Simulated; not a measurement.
## Run report: Zn12B, molecular dynamics (part 1 of 3)

Zn12B (defect cell, 13 atoms in the cell), computed with DFT PBE, scalar-relativistic, plane waves, PAW, no spin polarisation.

One setting was made poor on purpose. It belongs to a series of runs on one base structure; here: dynamics from the last frame of the run before. Figures and captions count atoms from 1; the log counts them from 0 in places.

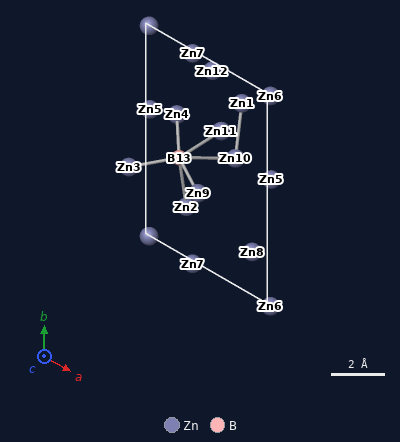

Figure 1. The input geometry (ball-and-stick view of the cell of the calculation, along the c axis; atoms are numbered from 1 in the order of the input).

The input:
```yaml
accuracy: low
crystal:
  lattice:
    - [5.32, 0.0, 0.0]
    - [-3.99, 6.910883, 0.0]
    - [0.0, 0.0, 4.93696]
  atoms:
    - { symbol: Zn, position: [-0.20864221, -0.11708601, -0.28955835] }
    - { symbol: Zn, position: [0.33390039, 0.23853789, 0.61302798] }
    - { symbol: Zn, position: [-0.14038559, 0.26919912, 0.01254168] }
    - { symbol: Zn, position: [0.25577138, 0.65109821, 0.6651096] }
    - { symbol: Zn, position: [0.03273094, 0.60105553, 0.22715766] }
    - { symbol: Zn, position: [0.02653214, 0.99621574, 0.2903349] }
    - { symbol: Zn, position: [0.38490451, -0.01537488, -0.23481683] }
    - { symbol: Zn, position: [0.87621949, 0.20456971, 0.50578233] }
    - { symbol: Zn, position: [0.42732464, 0.33402072, 0.16459103] }
    - { symbol: Zn, position: [0.73812252, 0.60348434, 0.62541257] }
    - { symbol: Zn, position: [0.62017957, 0.69377162, 0.1986538] }
    - { symbol: Zn, position: [0.54833259, 0.95678268, 0.21513257] }
    - { symbol: B, position: [0.27451894, 0.45183129, 0.90213178] }
basis:
  ecutwfc: 420.0
kpoints:
  mp_grid: { grid: [2, 2, 2] }
hamiltonian:
  xc: pbe
scf:
  occupations: { method: fermi_dirac, width: 0.15 }
  lower_state_search: "off"
  max_iter: 93
md:
  timestep: 1
  n_steps: 200
  ensemble: nvt_nose_hoover
  temperature: 2100.0
  initial_velocities: maxwell_boltzmann
  seed: 422036
  nose_hoover: { tau: 10.0, chain_length: 1 }
```

Run on 1 thread of Intel Xeon (Sapphire Rapids), 16 GiB of memory available, shared host.

Run as:
```bash
dft run input.yaml --threads 1 --pin off --max-ram 3072MiB --backend cpu --events-out ev --progress --plain --runs-dir out
```

Log:
```
Warning: md: disabling space-group detection — thermal motion breaks the input geometry's symmetry, so no spatial operation reduces the k-mesh or symmetrises the density; time reversal is kept, so that k and −k are solved as one point where they differ and the mesh holds both, and exact exchange and, on two spinor components, a DFT+U term hold to it where the run has them: on two components no moment then forms, and a state that bears one, which a typed moment (crystal.atoms[].spin; refused beside efield: under a hybrid functional) reaches, can lie lower, under hf by electronvolts; crystal.symmetry.detect: false (a key that needs symmetry detection or time reversal refuses this as the deck is read) with time_reversal: false beside it drops time reversal too
band count auto-derived: 91 (N_el = 147.0; filled up to band 74; 89 by the electrons, moments and atoms)
Engine: dft, x86_64-unknown-linux-gnu
Pseudopotentials: kind: paw
Pseudopotential: Zn, paw, valence charge 12, recommended cutoff 420 eV (normal), Zn.paw
Pseudopotential: B, paw, valence charge 3, recommended cutoff 420 eV (normal), B.paw
Functional definition: PBE
  parameter kappa = 0.804
  parameter beta = 0.06672455060314922
  exchange = pbe_x(kappa = kappa, mu = beta*pi^2/3)
  correlation = pbe_c(beta = beta)
Crystal: 13 atoms, lattice volume = 181.512 Å³
Basis set: ecut = 420 eV, 3531 PW (Γ), exchange–correlation on 72×108×72 points (8 copies of the dense FFT grid, shifted against one another)
Bands: 91, of which v1, the nominal top of the filled ones, is band 74 counted from 1 (73 counted from 0)
Symmetry: 1 space group operations
k-points: 8
Non-local potential: Zn, projectors of the file, l = 0: 2, l = 1: 2, l = 2: 3, l = 3: 1
Non-local potential: B, projectors of the file, l = 0: 2, l = 1: 2, l = 2: 1
PAW form: soft (Blöchl's): semilocal exchange-correlation on the pseudo side does not see the compensation charge
PAW one-centre angular grid: Zn, 590 points (default); XC on 64 Gauss nodes
PAW one-centre angular grid: B, 110 points (default); XC on 64 Gauss nodes
Initial density: superposition of atomic densities (neutral atoms: chi_scale 0, normalization atom), corrected by the library's trained network
Initial wavefunctions: pseudopotential atomic-orbital guess
Functional: x = pbe(κ = 0.804, μ = 0.2195149727645171), c = pbe(β = 0.06672455060314922)
SCF iter   1: F=—  HF=-39979.957198 eV  |F-HF|=—  |Δ(HF+E_count)|=         —  Δρ=6.46e-3  dr2=3.04e-1  ethr=1.77e-3  ⟨swp⟩=8.1  Hψ=3439  notcnv=0  defer=12
preconditioner: auto → Kerker (q_TF=auto, 2.634 Å⁻¹)  [metal: Δε(μ)=0.082 eV  Ē_g=11.457 eV  σ=0.150 eV  W_gap=0.13  n_scr=46 (ndim 8)  ℏωp=33.4 eV  f_vac=0.000  D(μ)=2.52/eV (n_scr^D=12)]
SCF iter   2: F=—  HF=-39979.917483 eV  |F-HF|=—  |Δ(HF+E_count)|=   3.97e-2  Δρ=3.58e-3  dr2=1.04e-1  ethr=2.07e-4  ⟨swp⟩=1.0  Hψ=840  notcnv=0  defer=12
SCF iter   3: F=—  HF=-39979.903037 eV  |F-HF|=—  |Δ(HF+E_count)|=   1.44e-2  Δρ=2.70e-3  dr2=2.07e-2  ethr=7.07e-5  ⟨swp⟩=2.0  Hψ=1265  notcnv=0  defer=12
SCF iter   4: F=—  HF=-39979.897156 eV  |F-HF|=—  |Δ(HF+E_count)|=   5.88e-3  Δρ=9.42e-4  dr2=4.40e-3  ethr=1.41e-5  ⟨swp⟩=2.0  Hψ=1261  notcnv=0  defer=12
SCF iter   5: F=—  HF=-39979.896124 eV  |F-HF|=—  |Δ(HF+E_count)|=   1.03e-3  Δρ=2.57e-4  dr2=2.69e-4  ethr=2.99e-6  ⟨swp⟩=2.6  Hψ=1336  notcnv=0  defer=12
SCF iter   6: F=—  HF=-39979.896114 eV  |F-HF|=—  |Δ(HF+E_count)|=   9.25e-6  Δρ=2.88e-4  dr2=1.11e-4  ethr=1.83e-7  ⟨swp⟩=2.0  Hψ=1285  notcnv=0  defer=12
SCF iter   7: F=—  HF=-39979.896067 eV  |F-HF|=—  |Δ(HF+E_count)|=   4.75e-5  Δρ=6.27e-5  dr2=1.14e-5  ethr=7.58e-8  ⟨swp⟩=2.0  Hψ=1279  notcnv=0  defer=12
SCF iter   8: F=—  HF=-39979.896116 eV  |F-HF|=—  |Δ(HF+E_count)|=   4.89e-5  Δρ=2.54e-5  dr2=1.95e-6  ethr=7.73e-9  ⟨swp⟩=3.0  Hψ=1326  notcnv=0  defer=17
SCF iter   9: F=—  HF=-39979.896116 eV  |F-HF|=—  |Δ(HF+E_count)|=   1.22e-7  Δρ=2.02e-5  dr2=5.10e-7  ethr=1.33e-9  ⟨swp⟩=2.0  Hψ=1278  notcnv=0  defer=17
SCF iter  10: F=—  HF=-39979.896116 eV  |F-HF|=—  |Δ(HF+E_count)|=   2.45e-7  Δρ=1.10e-5  dr2=1.60e-7  ethr=3.47e-10  ⟨swp⟩=2.0  Hψ=1286  notcnv=0  defer=17
SCF iter  11: F=—  HF=-39979.896115 eV  |F-HF|=—  |Δ(HF+E_count)|=   4.91e-8  Δρ=3.62e-6  dr2=2.30e-8  ethr=1.09e-10  ⟨swp⟩=2.0  Hψ=1190  notcnv=0  defer=17
SCF iter  12: F=-39979.896115 eV  HF=-39979.896115 eV  |F-HF|=8.10e-9  |Δ(HF+E_count)|=  8.95e-10  Δρ=1.78e-6  dr2=5.59e-9  ethr=8.84e-12  ⟨swp⟩=5.0  Hψ=3013  notcnv=0
SCF 1 converged in 12 iterations: F = -39979.896115 eV  dr2 = 5.59e-9
  greatest PAW one-centre occupation: 0.983 electrons in one spin orbital (limit 2), on the Zn atom at site 0 (counted from 0), in its partial waves of l = 2
md step     0: t =     0.00 fs  T =  2100.0 K  F+E_penalty+E_count = -39979.89611546 eV  E_kin = 3.257352 eV  conserved = -39976.63876349 eV  (12 SCF iters)
Initial density: handed on by an earlier stage of this run
Initial wavefunctions: those handed on with the density
iter 1 solved again at ethr=1.41e-6 eV; its pass at ethr=3.10e-3 eV (dr2=2.08e-3 eV) is discarded
SCF iter   1: F=—  HF=-39979.887529 eV  |F-HF|=—  |Δ(HF+E_count)|=         —  Δρ=8.83e-4  dr2=1.66e-3  ethr=1.41e-6  ⟨swp⟩=2.1  Hψ=3649  notcnv=0
preconditioner: auto → Kerker (q_TF=auto, 2.634 Å⁻¹)  [metal: Δε(μ)=0.069 eV  Ē_g=11.425 eV  σ=0.150 eV  W_gap=0.11  n_scr=46 (ndim 8)  ℏωp=33.4 eV  f_vac=0.000  D(μ)=2.78/eV (n_scr^D=14)]
SCF iter   2: F=—  HF=-39979.887224 eV  |F-HF|=—  |Δ(HF+E_count)|=   3.05e-4  Δρ=5.06e-4  dr2=6.51e-4  ethr=1.13e-6  ⟨swp⟩=1.0  Hψ=728  notcnv=0
SCF iter   3: F=—  HF=-39979.887098 eV  |F-HF|=—  |Δ(HF+E_count)|=   1.26e-4  Δρ=3.41e-4  dr2=1.39e-4  ethr=4.43e-7  ⟨swp⟩=2.0  Hψ=1314  notcnv=0
SCF iter   4: F=—  HF=-39979.887023 eV  |F-HF|=—  |Δ(HF+E_count)|=   7.45e-5  Δρ=8.13e-5  dr2=1.05e-5  ethr=9.43e-8  ⟨swp⟩=2.0  Hψ=1314  notcnv=0
SCF iter   5: F=—  HF=-39979.887066 eV  |F-HF|=—  |Δ(HF+E_count)|=   4.29e-5  Δρ=1.94e-5  dr2=8.69e-7  ethr=7.14e-9  ⟨swp⟩=3.0  Hψ=1339  notcnv=0
SCF iter   6: F=—  HF=-39979.887066 eV  |F-HF|=—  |Δ(HF+E_count)|=   3.79e-8  Δρ=1.82e-5  dr2=3.72e-7  ethr=5.91e-10  ⟨swp⟩=2.0  Hψ=1314  notcnv=0
SCF iter   7: F=—  HF=-39979.887066 eV  |F-HF|=—  |Δ(HF+E_count)|=   1.99e-7  Δρ=5.99e-6  dr2=6.29e-8  ethr=2.53e-10  ⟨swp⟩=2.0  Hψ=1314  notcnv=0
SCF iter   8: F=-39979.887066 eV  HF=-39979.887066 eV  |F-HF|=4.73e-9  |Δ(HF+E_count)|=   4.56e-9  Δρ=1.50e-6  dr2=6.90e-9  ethr=8.84e-12  ⟨swp⟩=5.0  Hψ=2902  notcnv=0
SCF 2 converged in 8 iterations: F = -39979.887066 eV  dr2 = 6.90e-9
md step     1: t =     1.00 fs  T =  2094.2 K  F+E_penalty+E_count = -39979.88706604 eV  E_kin = 3.248313 eV  conserved = -39976.63877549 eV  (8 SCF iters)
[... from here on the SCF iterations and repeated set-up lines of each step are left out, up to the last step ...]
md step     2: t =     2.00 fs  T =  2089.1 K  F+E_penalty+E_count = -39979.87905902 eV  E_kin = 3.240490 eV  conserved = -39976.63879086 eV  (8 SCF iters)
md step     3: t =     3.00 fs  T =  2084.8 K  F+E_penalty+E_count = -39979.87189236 eV  E_kin = 3.233836 eV  conserved = -39976.63880983 eV  (8 SCF iters)
md step     4: t =     4.00 fs  T =  2081.2 K  F+E_penalty+E_count = -39979.86531911 eV  E_kin = 3.228235 eV  conserved = -39976.63883267 eV  (8 SCF iters)
md step     5: t =     5.00 fs  T =  2078.2 K  F+E_penalty+E_count = -39979.85904515 eV  E_kin = 3.223503 eV  conserved = -39976.63885957 eV  (3 SCF iters)
md step     6: t =     6.00 fs  T =  2075.5 K  F+E_penalty+E_count = -39979.85272828 eV  E_kin = 3.219390 eV  conserved = -39976.63889063 eV  (3 SCF iters)
md step     7: t =     7.00 fs  T =  2073.1 K  F+E_penalty+E_count = -39979.84598138 eV  E_kin = 3.215590 eV  conserved = -39976.63892482 eV  (3 SCF iters)
md step     8: t =     8.00 fs  T =  2070.6 K  F+E_penalty+E_count = -39979.83838206 eV  E_kin = 3.211758 eV  conserved = -39976.63896074 eV  (3 SCF iters)
md step     9: t =     9.00 fs  T =  2067.9 K  F+E_penalty+E_count = -39979.82949029 eV  E_kin = 3.207528 eV  conserved = -39976.63899716 eV  (3 SCF iters)
md step    10: t =    10.00 fs  T =  2064.7 K  F+E_penalty+E_count = -39979.81887433 eV  E_kin = 3.202553 eV  conserved = -39976.63903123 eV  (8 SCF iters)
md step    11: t =    11.00 fs  T =  2060.8 K  F+E_penalty+E_count = -39979.80614471 eV  E_kin = 3.196539 eV  conserved = -39976.63905973 eV  (3 SCF iters)
md step    12: t =    12.00 fs  T =  2056.1 K  F+E_penalty+E_count = -39979.79099450 eV  E_kin = 3.189295 eV  conserved = -39976.63908024 eV  (4 SCF iters)
md step    13: t =    13.00 fs  T =  2050.6 K  F+E_penalty+E_count = -39979.77324324 eV  E_kin = 3.180776 eV  conserved = -39976.63908969 eV  (3 SCF iters)
md step    14: t =    14.00 fs  T =  2044.4 K  F+E_penalty+E_count = -39979.75288076 eV  E_kin = 3.171131 eV  conserved = -39976.63908459 eV  (4 SCF iters)
md step    15: t =    15.00 fs  T =  2037.7 K  F+E_penalty+E_count = -39979.73010628 eV  E_kin = 3.160736 eV  conserved = -39976.63906250 eV  (3 SCF iters)
md step    16: t =    16.00 fs  T =  2030.9 K  F+E_penalty+E_count = -39979.70535728 eV  E_kin = 3.150217 eV  conserved = -39976.63902236 eV  (3 SCF iters)
md step    17: t =    17.00 fs  T =  2024.6 K  F+E_penalty+E_count = -39979.67932252 eV  E_kin = 3.140453 eV  conserved = -39976.63896504 eV  (3 SCF iters)
md step    18: t =    18.00 fs  T =  2019.5 K  F+E_penalty+E_count = -39979.65293367 eV  E_kin = 3.132551 eV  conserved = -39976.63889291 eV  (3 SCF iters)
md step    19: t =    19.00 fs  T =  2016.5 K  F+E_penalty+E_count = -39979.62733146 eV  E_kin = 3.127803 eV  conserved = -39976.63880957 eV  (3 SCF iters)
md step    20: t =    20.00 fs  T =  2016.3 K  F+E_penalty+E_count = -39979.60380471 eV  E_kin = 3.127599 eV  conserved = -39976.63872036 eV  (7 SCF iters)
md step    21: t =    21.00 fs  T =  2020.0 K  F+E_penalty+E_count = -39979.58370411 eV  E_kin = 3.133322 eV  conserved = -39976.63863266 eV  (4 SCF iters)
md step    22: t =    22.00 fs  T =  2028.4 K  F+E_penalty+E_count = -39979.56833692 eV  E_kin = 3.146221 eV  conserved = -39976.63855462 eV  (3 SCF iters)
md step    23: t =    23.00 fs  T =  2041.9 K  F+E_penalty+E_count = -39979.55885267 eV  E_kin = 3.167276 eV  conserved = -39976.63849368 eV  (3 SCF iters)
md step    24: t =    24.00 fs  T =  2061.1 K  F+E_penalty+E_count = -39979.55613313 eV  E_kin = 3.197058 eV  conserved = -39976.63845568 eV  (3 SCF iters)
md step    25: t =    25.00 fs  T =  2086.0 K  F+E_penalty+E_count = -39979.56070100 eV  E_kin = 3.235619 eV  conserved = -39976.63844426 eV  (3 SCF iters)
md step    26: t =    26.00 fs  T =  2116.2 K  F+E_penalty+E_count = -39979.57266002 eV  E_kin = 3.282410 eV  conserved = -39976.63846066 eV  (3 SCF iters)
md step    27: t =    27.00 fs  T =  2150.9 K  F+E_penalty+E_count = -39979.59167558 eV  E_kin = 3.336241 eV  conserved = -39976.63850327 eV  (3 SCF iters)
md step    28: t =    28.00 fs  T =  2188.9 K  F+E_penalty+E_count = -39979.61699777 eV  E_kin = 3.395307 eV  conserved = -39976.63856749 eV  (3 SCF iters)
md step    29: t =    29.00 fs  T =  2228.9 K  F+E_penalty+E_count = -39979.64752369 eV  E_kin = 3.457255 eV  conserved = -39976.63864676 eV  (2 SCF iters)
md step    30: t =    30.00 fs  T =  2268.9 K  F+E_penalty+E_count = -39979.68188940 eV  E_kin = 3.519318 eV  conserved = -39976.63873435 eV  (7 SCF iters)
md step    31: t =    31.00 fs  T =  2307.0 K  F+E_penalty+E_count = -39979.71857799 eV  E_kin = 3.578478 eV  conserved = -39976.63882381 eV  (4 SCF iters)
md step    32: t =    32.00 fs  T =  2341.3 K  F+E_penalty+E_count = -39979.75602992 eV  E_kin = 3.631663 eV  conserved = -39976.63890933 eV  (3 SCF iters)
md step    33: t =    33.00 fs  T =  2369.9 K  F+E_penalty+E_count = -39979.79274269 eV  E_kin = 3.675950 eV  conserved = -39976.63898673 eV  (4 SCF iters)
md step    34: t =    34.00 fs  T =  2391.0 K  F+E_penalty+E_count = -39979.82735028 eV  E_kin = 3.708757 eV  conserved = -39976.63905314 eV  (3 SCF iters)
md step    35: t =    35.00 fs  T =  2403.4 K  F+E_penalty+E_count = -39979.85867782 eV  E_kin = 3.728008 eV  conserved = -39976.63910779 eV  (3 SCF iters)
md step    36: t =    36.00 fs  T =  2406.2 K  F+E_penalty+E_count = -39979.88577009 eV  E_kin = 3.732250 eV  conserved = -39976.63915169 eV  (3 SCF iters)
md step    37: t =    37.00 fs  T =  2398.7 K  F+E_penalty+E_count = -39979.90789742 eV  E_kin = 3.720730 eV  conserved = -39976.63918574 eV  (3 SCF iters)
md step    38: t =    38.00 fs  T =  2381.1 K  F+E_penalty+E_count = -39979.92454402 eV  E_kin = 3.693403 eV  conserved = -39976.63921127 eV  (3 SCF iters)
md step    39: t =    39.00 fs  T =  2353.7 K  F+E_penalty+E_count = -39979.93538555 eV  E_kin = 3.650897 eV  conserved = -39976.63923042 eV  (3 SCF iters)
md step    40: t =    40.00 fs  T =  2317.3 K  F+E_penalty+E_count = -39979.94026250 eV  E_kin = 3.594431 eV  conserved = -39976.63924404 eV  (8 SCF iters)
md step    41: t =    41.00 fs  T =  2273.0 K  F+E_penalty+E_count = -39979.93915499 eV  E_kin = 3.525707 eV  conserved = -39976.63925280 eV  (4 SCF iters)
md step    42: t =    42.00 fs  T =  2222.1 K  F+E_penalty+E_count = -39979.93216271 eV  E_kin = 3.446785 eV  conserved = -39976.63925695 eV  (3 SCF iters)
md step    43: t =    43.00 fs  T =  2166.2 K  F+E_penalty+E_count = -39979.91949174 eV  E_kin = 3.359962 eV  conserved = -39976.63925605 eV  (4 SCF iters)
md step    44: t =    44.00 fs  T =  2106.6 K  F+E_penalty+E_count = -39979.90144742 eV  E_kin = 3.267648 eV  conserved = -39976.63924944 eV  (3 SCF iters)
md step    45: t =    45.00 fs  T =  2045.2 K  F+E_penalty+E_count = -39979.87843151 eV  E_kin = 3.172278 eV  conserved = -39976.63923621 eV  (4 SCF iters)
md step    46: t =    46.00 fs  T =  1983.2 K  F+E_penalty+E_count = -39979.85093972 eV  E_kin = 3.076225 eV  conserved = -39976.63921623 eV  (2 SCF iters)
md step    47: t =    47.00 fs  T =  1922.3 K  F+E_penalty+E_count = -39979.81955658 eV  E_kin = 2.981746 eV  conserved = -39976.63918860 eV  (4 SCF iters)
md step    48: t =    48.00 fs  T =  1863.8 K  F+E_penalty+E_count = -39979.78494449 eV  E_kin = 2.890939 eV  conserved = -39976.63915344 eV  (3 SCF iters)
md step    49: t =    49.00 fs  T =  1808.8 K  F+E_penalty+E_count = -39979.74782574 eV  E_kin = 2.805714 eV  conserved = -39976.63911296 eV  (3 SCF iters)
md step    50: t =    50.00 fs  T =  1758.6 K  F+E_penalty+E_count = -39979.70895812 eV  E_kin = 2.727782 eV  conserved = -39976.63906885 eV  (8 SCF iters)
md step    51: t =    51.00 fs  T =  1714.0 K  F+E_penalty+E_count = -39979.66910593 eV  E_kin = 2.658649 eV  conserved = -39976.63902308 eV  (4 SCF iters)
md step    52: t =    52.00 fs  T =  1676.0 K  F+E_penalty+E_count = -39979.62901117 eV  E_kin = 2.599619 eV  conserved = -39976.63897805 eV  (3 SCF iters)
md step    53: t =    53.00 fs  T =  1645.1 K  F+E_penalty+E_count = -39979.58936931 eV  E_kin = 2.551810 eV  conserved = -39976.63893499 eV  (4 SCF iters)
```

The PBE dynamics run behind this (13 atoms in its input) needed 11 min of wall time on one thread of Intel Xeon Platinum 8488C (Sapphire Rapids). The machine was shared, so the time is rough. The program was a development build.
